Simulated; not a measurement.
Nudged elastic band of CH4BFOZn (part 1 of 2)

- system: CH4BFOZn
- method: RKS PBE0/def2-SVP

The run did not end well. One setting was made poor on purpose. It belongs to a series of runs on one base structure; here: band between the two ends.

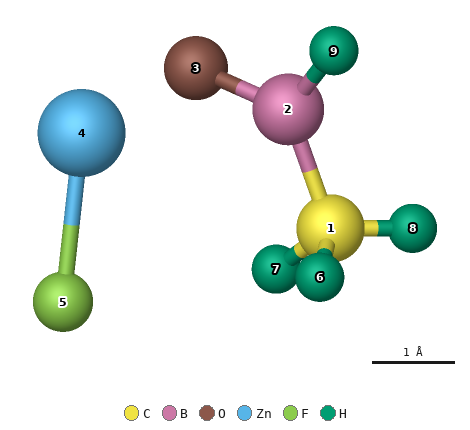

The starting structure (ball-and-stick view, seen at a tilt; atoms are numbered from 1 in the order of the input). Sticks mark near contacts.

### Input file
```yaml
crystal:
  periodic: [false, false, false]
  atoms:
    - { symbol: C, position_ang: [-0.3712, -1.0557, 0.0548] }
    - { symbol: B, position_ang: [0.722, -0.1378, 0.7041] }
    - { symbol: O, position_ang: [1.7737, 0.4056, -0.1295] }
    - { symbol: Zn, position_ang: [0.3382, 2.3844, -0.3806] }
    - { symbol: F, position_ang: [-1.08, 1.8713, -1.8383] }
    - { symbol: H, position_ang: [-1.4013, -0.505, 0.2079] }
    - { symbol: H, position_ang: [-0.2117, -1.1071, -1.0435] }
    - { symbol: H, position_ang: [-0.3894, -2.0015, 0.4999] }
    - { symbol: H, position_ang: [0.7082, 0.0995, 1.908] }
basis:
  gaussian: { orbitals: def2-SVP }
hamiltonian:
  xc: pbe0
neb:
  order_check: false
  images: 7
  f_tol: 0.05
  max_iterations: 56
  final_atoms:
    - { symbol: C, position_ang: [-0.3712, -1.0557, 0.0548] }
    - { symbol: B, position_ang: [0.722, -0.1378, 0.7041] }
    - { symbol: O, position_ang: [1.7737, 0.4056, -0.1295] }
    - { symbol: Zn, position_ang: [0.3382, 2.3844, -0.3806] }
    - { symbol: F, position_ang: [-1.08, 1.8713, -1.8383] }
    - { symbol: H, position_ang: [-1.4013, -0.505, 0.2079] }
    - { symbol: H, position_ang: [-0.2117, -1.1071, -1.0435] }
    - { symbol: H, position_ang: [-0.3894, -2.0015, 0.4999] }
    - { symbol: H, position_ang: [2.59207, 0.91525, -0.35448] }
  initial_path:
    images:
      - { positions_ang: [[-0.3712, -1.0557, 0.0548], [0.722, -0.1378, 0.7041], [1.7737, 0.4056, -0.1295], [0.3382, 2.3844, -0.3806], [-1.08, 1.8713, -1.8383], [-1.4013, -0.505, 0.2079], [-0.2117, -1.1071, -1.0435], [-0.3894, -2.0015, 0.4999], [0.7082, 0.0995, 1.908]] }
      - { positions_ang: [[-0.39595567, -1.07251147, 0.04882757], [0.66515064, -0.15616649, 0.74454421], [1.74181472, 0.39899648, -0.04296916], [0.30894311, 2.37376766, -0.33023962], [-1.0485036, 1.86811787, -1.84070837], [-1.43180494, -0.52754573, 0.16775268], [-0.19595563, -1.11330913, -1.04075711], [-0.42546594, -2.02222598, 0.48406649], [0.8702773, 0.2045768, 1.79228331]] }
      - { positions_ang: [[-0.42071134, -1.08932294, 0.04285515], [0.60830129, -0.17453299, 0.78498841], [1.70992944, 0.39239296, 0.04356168], [0.27968622, 2.36313532, -0.27987924], [-1.0170072, 1.86493574, -1.84311674], [-1.46230987, -0.55009146, 0.12760536], [-0.18021126, -1.11951826, -1.03801421], [-0.46153187, -2.04295197, 0.46823297], [1.03235459, 0.3096536, 1.67656662]] }
      - { positions_ang: [[-0.44546701, -1.1061344, 0.03688272], [0.55145193, -0.19289948, 0.82543262], [1.67804416, 0.38578944, 0.13009252], [0.25042933, 2.35250297, -0.22951886], [-0.98551079, 1.86175361, -1.84552511], [-1.49281481, -0.57263719, 0.08745804], [-0.16446689, -1.12572739, -1.03527132], [-0.49759781, -2.06367795, 0.45239946], [1.19443189, 0.4147304, 1.56084993]] }
      - { positions_ang: [[-0.47022269, -1.12294587, 0.03091029], [0.49460258, -0.21126597, 0.86587683], [1.64615888, 0.37918592, 0.21662337], [0.22117244, 2.34187063, -0.17915848], [-0.95401439, 1.85857148, -1.84793348], [-1.52331974, -0.59518292, 0.04731072], [-0.14872252, -1.13193652, -1.03252843], [-0.53366374, -2.08440394, 0.43656595], [1.35650919, 0.51980719, 1.44513324]] }
      - { positions_ang: [[-0.44546701, -1.1061344, 0.03688272], [0.55145193, -0.19289948, 0.82543262], [1.67804416, 0.38578944, 0.13009252], [0.25042933, 2.35250297, -0.22951886], [-0.98551079, 1.86175361, -1.84552511], [-1.49281481, -0.57263719, 0.08745804], [-0.16446689, -1.12572739, -1.03527132], [-0.49759781, -2.06367795, 0.45239946], [1.66539939, 0.6186679, 0.99522993]] }
      - { positions_ang: [[-0.42071134, -1.08932294, 0.04285515], [0.60830129, -0.17453299, 0.78498841], [1.70992944, 0.39239296, 0.04356168], [0.27968622, 2.36313532, -0.27987924], [-1.0170072, 1.86493574, -1.84311674], [-1.46230987, -0.55009146, 0.12760536], [-0.18021126, -1.11951826, -1.03801421], [-0.46153187, -2.04295197, 0.46823297], [1.97428959, 0.7175286, 0.54532662]] }
      - { positions_ang: [[-0.39595567, -1.07251147, 0.04882757], [0.66515064, -0.15616649, 0.74454421], [1.74181472, 0.39899648, -0.04296916], [0.30894311, 2.37376766, -0.33023962], [-1.0485036, 1.86811787, -1.84070837], [-1.43180494, -0.52754573, 0.16775268], [-0.19595563, -1.11330913, -1.04075711], [-0.42546594, -2.02222598, 0.48406649], [2.2831798, 0.8163893, 0.09542331]] }
      - { positions_ang: [[-0.3712, -1.0557, 0.0548], [0.722, -0.1378, 0.7041], [1.7737, 0.4056, -0.1295], [0.3382, 2.3844, -0.3806], [-1.08, 1.8713, -1.8383], [-1.4013, -0.505, 0.2079], [-0.2117, -1.1071, -1.0435], [-0.3894, -2.0015, 0.4999], [2.59207, 0.91525, -0.35448]] }
```

Run on 2 threads of Intel Xeon (Sapphire Rapids), 16 GiB of memory available, shared host.

Launched with:
```bash
dft run input.yaml --threads 2 --pin off --max-ram 3072MiB --backend cpu --events-out ev --progress --plain --runs-dir out
```

### The program's output
```
Engine: dft, x86_64-unknown-linux-gnu
Functional definition: PBE0
  parameter a = 0.25
  parameter kappa = 0.804
  parameter beta = 0.06672455060314922
  exchange = (1 - a)*pbe_x(kappa = kappa, mu = beta*pi^2/3) + a*exact_x
  correlation = pbe_c(beta = beta)
1138 factors; integrals over basis functions are off by at most 3.9e-4 eV
mean field evaluation 1: about -54921.3207 eV, gradient 7.8e1 eV
mean field evaluation 2: about -54810.8140 eV, gradient 2.1e2 eV
mean field evaluation 4: about -54932.3236 eV, gradient 3.5e1 eV
mean field evaluation 8: about -54934.6587 eV, gradient 3.7e-1 eV
mean field evaluation 16: about -54934.7197 eV, gradient 2.4e-3 eV
mean field -54934.71966409 eV, -2018.8137115648 hartree, gradient 4.4e-5 eV, S^2 0.000000; 2 other end points of the search recorded, 0 dependent functions left out
the calculation of the forces begins
reference -54934.71970137 eV, -2018.8137129350 hartree; 31, 31 occupied and 76, 76 virtual orbitals, 1138 factors
1140 factors; integrals over basis functions are off by at most 1.2e-3 eV
mean field evaluation 32: about -54927.5287 eV, gradient 4.5e1 eV
mean field -54933.53044012 eV, -2018.7700083900 hartree, gradient 3.0e-5 eV, S^2 0.000000; 0 other end points of the search recorded, 0 dependent functions left out
[... from here on the field's lines of each further geometry are left out, up to the last ...]
WARN: NEB end point (image 0): max|allowed force component| = 3.602e0 eV/Å (the criterion of neb.relax_end_points is 1.000e-2). That is over neb.f_tol: it is no minimum, so the barrier can be far off. Relax it first
WARN: NEB end point (image 8): max|allowed force component| = 3.147e0 eV/Å (the criterion of neb.relax_end_points is 1.000e-2). That is over neb.f_tol: it is no minimum, so the barrier can be far off. Relax it first
NEB iter   1: max|band force component| = 3.481e1 eV/Å  barrier→ = 6.4010 eV  barrier← = 5.2118 eV  Δτ_max = 0.2000 Å  (437 SCF iters)
NEB iter   2: max|band force component| = 4.289e0 eV/Å  barrier→ = 1.1892 eV  barrier← = 0.0000 eV  Δτ_max = 0.2000 Å  (292 SCF iters)
NEB iter   3: max|band force component| = 3.622e0 eV/Å  barrier→ = 1.1892 eV  barrier← = 0.0000 eV  Δτ_max = 0.1947 Å  (262 SCF iters)
NEB iter   4: max|band force component| = 2.000e0 eV/Å  barrier→ = 1.1892 eV  barrier← = 0.0000 eV  Δτ_max = 0.2000 Å  (241 SCF iters)
NEB iter   5: max|band force component| = 1.753e0 eV/Å  barrier→ = 1.1892 eV  barrier← = 0.0000 eV  Δτ_max = 0.2000 Å  (232 SCF iters)
NEB iter   6: max|band force component| = 1.193e0 eV/Å  barrier→ = 1.1892 eV  barrier← = 0.0000 eV  Δτ_max = 0.2000 Å  (227 SCF iters)
NEB iter   7: max|band force component| = 1.838e0 eV/Å  barrier→ = 1.1892 eV  barrier← = 0.0000 eV  Δτ_max = 0.0991 Å  (220 SCF iters)
NEB iter   8: max|band force component| = 1.925e0 eV/Å  barrier→ = 1.1892 eV  barrier← = 0.0000 eV  Δτ_max = 0.0995 Å  (223 SCF iters)
NEB iter   9: max|band force component| = 2.421e0 eV/Å  barrier→ = 1.1892 eV  barrier← = 0.0000 eV  Δτ_max = 0.2000 Å  (222 SCF iters)
NEB iter  10: max|band force component| = 2.345e0 eV/Å  barrier→ = 1.1892 eV  barrier← = 0.0000 eV  Δτ_max = 0.2000 Å  (217 SCF iters)
NEB iter  11: max|band force component| = 1.333e0 eV/Å  barrier→ = 1.1892 eV  barrier← = 0.0000 eV  Δτ_max = 0.2000 Å  (219 SCF iters)
NEB iter  12: max|band force component| = 1.810e0 eV/Å  barrier→ = 1.1892 eV  barrier← = 0.0000 eV  Δτ_max = 0.0996 Å  (217 SCF iters)
NEB iter  13: max|band force component| = 1.225e0 eV/Å  barrier→ = 1.1892 eV  barrier← = 0.0000 eV  Δτ_max = 0.1996 Å  (220 SCF iters)
NEB iter  14: max|band force component| = 7.392e-1 eV/Å  barrier→ = 1.1892 eV  barrier← = 0.0000 eV  Δτ_max = 0.1980 Å  (218 SCF iters)
NEB iter  15: max|band force component| = 9.044e-1 eV/Å  barrier→ = 1.1892 eV  barrier← = 0.0000 eV  Δτ_max = 0.0998 Å  (214 SCF iters)
NEB iter  16: max|band force component| = 7.489e-1 eV/Å  barrier→ = 1.1892 eV  barrier← = 0.0000 eV  Δτ_max = 0.1025 Å  (217 SCF iters)
NEB iter  17: max|band force component| = 1.033e0 eV/Å  barrier→ = 1.1892 eV  barrier← = 0.0000 eV  Δτ_max = 0.0499 Å  (212 SCF iters)
NEB iter  18: max|band force component| = 1.010e0 eV/Å  barrier→ = 1.1892 eV  barrier← = 0.0000 eV  Δτ_max = 0.0504 Å  (218 SCF iters)
NEB iter  19: max|band force component| = 9.866e-1 eV/Å  barrier→ = 1.1892 eV  barrier← = 0.0000 eV  Δτ_max = 0.1019 Å  (218 SCF iters)
NEB iter  20: max|band force component| = 8.583e-1 eV/Å  barrier→ = 1.1892 eV  barrier← = 0.0000 eV  Δτ_max = 0.2000 Å  (222 SCF iters)
NEB iter  21: max|band force component| = 9.040e-1 eV/Å  barrier→ = 1.1892 eV  barrier← = 0.0000 eV  Δτ_max = 0.1954 Å  (215 SCF iters)
NEB iter  22: max|band force component| = 1.415e0 eV/Å  barrier→ = 1.1892 eV  barrier← = 0.0000 eV  Δτ_max = 0.1005 Å  (223 SCF iters)
NEB iter  23: max|band force component| = 7.972e-1 eV/Å  barrier→ = 1.1892 eV  barrier← = 0.0000 eV  Δτ_max = 0.2000 Å  (220 SCF iters)
NEB iter  24: max|band force component| = 7.038e-1 eV/Å  barrier→ = 1.1892 eV  barrier← = 0.0000 eV  Δτ_max = 0.2000 Å  (226 SCF iters)
NEB iter  25: max|band force component| = 1.297e0 eV/Å  barrier→ = 1.1892 eV  barrier← = 0.0000 eV  Δτ_max = 0.1004 Å  (222 SCF iters)
NEB iter  26: max|band force component| = 8.257e-1 eV/Å  barrier→ = 1.1892 eV  barrier← = 0.0000 eV  Δτ_max = 0.2000 Å  (208 SCF iters)
NEB iter  27: max|band force component| = 1.129e0 eV/Å  barrier→ = 1.1892 eV  barrier← = 0.0000 eV  Δτ_max = 0.1964 Å  (218 SCF iters)
NEB iter  28: max|band force component| = 1.469e0 eV/Å  barrier→ = 1.1892 eV  barrier← = 0.0000 eV  Δτ_max = 0.1965 Å  (215 SCF iters)
NEB iter  29: max|band force component| = 1.227e0 eV/Å  barrier→ = 1.1892 eV  barrier← = 0.0000 eV  Δτ_max = 0.1970 Å  (225 SCF iters)
NEB iter  30: max|band force component| = 7.403e-1 eV/Å  barrier→ = 1.1892 eV  barrier← = 0.0000 eV  Δτ_max = 0.1961 Å  (224 SCF iters)
NEB iter  31: max|band force component| = 7.429e-1 eV/Å  barrier→ = 1.1892 eV  barrier← = 0.0000 eV  Δτ_max = 0.0998 Å  (229 SCF iters)
NEB iter  32: max|band force component| = 3.198e0 eV/Å  barrier→ = -1.3422 eV  barrier← = -2.5314 eV  CI = image 5  Δτ_max = 0.2000 Å  (231 SCF iters)
NEB iter  33: max|band force component| = 2.647e0 eV/Å  barrier→ = -1.8135 eV  barrier← = -3.0027 eV  CI = image 5  Δτ_max = 0.1971 Å  (224 SCF iters)
NEB iter  34: max|band force component| = 2.906e0 eV/Å  barrier→ = -2.1339 eV  barrier← = -3.3231 eV  CI = image 5  Δτ_max = 0.2000 Å  (219 SCF iters)
NEB iter  35: max|band force component| = 4.596e0 eV/Å  barrier→ = -0.7728 eV  barrier← = -1.9620 eV  CI = image 5  Δτ_max = 0.2000 Å  (227 SCF iters)
NEB iter  36: max|band force component| = 4.155e0 eV/Å  barrier→ = -0.8461 eV  barrier← = -2.0354 eV  CI = image 5  Δτ_max = 0.1982 Å  (216 SCF iters)
NEB iter  37: max|band force component| = 3.857e0 eV/Å  barrier→ = -0.7812 eV  barrier← = -1.9705 eV  CI = image 5  Δτ_max = 0.2000 Å  (225 SCF iters)
NEB iter  38: max|band force component| = 3.188e0 eV/Å  barrier→ = -0.4341 eV  barrier← = -1.6233 eV  CI = image 5  Δτ_max = 0.2000 Å  (218 SCF iters)
NEB iter  39: max|band force component| = 4.989e0 eV/Å  barrier→ = 0.0446 eV  barrier← = -1.1447 eV  CI = image 5  Δτ_max = 0.2000 Å  (222 SCF iters)
NEB iter  40: max|band force component| = 1.032e1 eV/Å  barrier→ = 0.9804 eV  barrier← = -0.2089 eV  CI = image 5  Δτ_max = 0.1003 Å  (225 SCF iters)
NEB iter  41: max|band force component| = 1.153e1 eV/Å  barrier→ = 1.0597 eV  barrier← = -0.1296 eV  CI = image 5  Δτ_max = 0.2000 Å  (222 SCF iters)
NEB iter  42: max|band force component| = 8.376e0 eV/Å  barrier→ = -0.3288 eV  barrier← = -1.5181 eV  CI = image 5  Δτ_max = 0.1998 Å  (221 SCF iters)
NEB iter  43: max|band force component| = 5.398e0 eV/Å  barrier→ = -1.2504 eV  barrier← = -2.4396 eV  CI = image 5  Δτ_max = 0.1988 Å  (223 SCF iters)
NEB iter  44: max|band force component| = 3.720e0 eV/Å  barrier→ = -1.8726 eV  barrier← = -3.0619 eV  CI = image 5  Δτ_max = 0.2000 Å  (217 SCF iters)
NEB iter  45: max|band force component| = 2.910e0 eV/Å  barrier→ = -2.3032 eV  barrier← = -3.4924 eV  CI = image 5  Δτ_max = 0.2000 Å  (214 SCF iters)
NEB iter  46: max|band force component| = 2.056e0 eV/Å  barrier→ = -2.6313 eV  barrier← = -3.8205 eV  CI = image 5  Δτ_max = 0.2000 Å  (222 SCF iters)
NEB iter  47: max|band force component| = 2.364e0 eV/Å  barrier→ = -2.6436 eV  barrier← = -3.8329 eV  CI = image 5  Δτ_max = 0.1010 Å  (224 SCF iters)
NEB iter  48: max|band force component| = 2.491e0 eV/Å  barrier→ = -2.7215 eV  barrier← = -3.9108 eV  CI = image 5  Δτ_max = 0.2000 Å  (214 SCF iters)
NEB iter  49: max|band force component| = 2.065e0 eV/Å  barrier→ = -2.8229 eV  barrier← = -4.0122 eV  CI = image 5  Δτ_max = 0.2000 Å  (208 SCF iters)
NEB iter  50: max|band force component| = 1.778e0 eV/Å  barrier→ = -2.8133 eV  barrier← = -4.0025 eV  CI = image 4  Δτ_max = 0.1985 Å  (218 SCF iters)
NEB iter  51: max|band force component| = 2.826e0 eV/Å  barrier→ = -2.6414 eV  barrier← = -3.8306 eV  CI = image 4  Δτ_max = 0.2000 Å  (219 SCF iters)
NEB iter  52: max|band force component| = 3.521e0 eV/Å  barrier→ = -2.0778 eV  barrier← = -3.2670 eV  CI = image 4  Δτ_max = 0.2000 Å  (223 SCF iters)
NEB iter  53: max|band force component| = 4.420e0 eV/Å  barrier→ = -1.7516 eV  barrier← = -2.9409 eV  CI = image 4  Δτ_max = 0.2000 Å  (220 SCF iters)
NEB iter  54: max|band force component| = 4.925e0 eV/Å  barrier→ = -1.8927 eV  barrier← = -3.0820 eV  CI = image 4  Δτ_max = 0.2000 Å  (213 SCF iters)
NEB iter  55: max|band force component| = 5.956e0 eV/Å  barrier→ = -1.8418 eV  barrier← = -3.0310 eV  CI = image 4  Δτ_max = 0.1977 Å  (213 SCF iters)
the calculation of the forces begins
reference -54938.27302217 eV, -2018.9442950660 hartree; 31, 31 occupied and 76, 76 virtual orbitals, 1140 factors
these checks for a lower state are left out or cut short: starts, cluster_reference, orbital_swaps, neighbouring_geometries, increment
1140 factors; integrals over basis functions are off by at most 1.1e-3 eV
mean field -54938.54802519 eV, -2018.9544012403 hartree, gradient 1.1e-5 eV, S^2 0.000000; 0 other end points of the search recorded, 0 dependent functions left out
the calculation of the forces begins
reference -54938.54806274 eV, -2018.9544026203 hartree; 31, 31 occupied and 76, 76 virtual orbitals, 1140 factors
NEB iter  56: max|band force component| = 6.166e0 eV/Å  barrier→ = -1.7641 eV  barrier← = -2.9533 eV  CI = image 4  Δτ_max = 0.2000 Å  (215 SCF iters)
```

Run time: the PBE0/def2-SVP path search behind this (9 atoms in its input) lasted 19 min of wall time on 2 threads of Intel Xeon Platinum 8488C (Sapphire Rapids). The machine was shared, so the time is rough. The program was a development build.
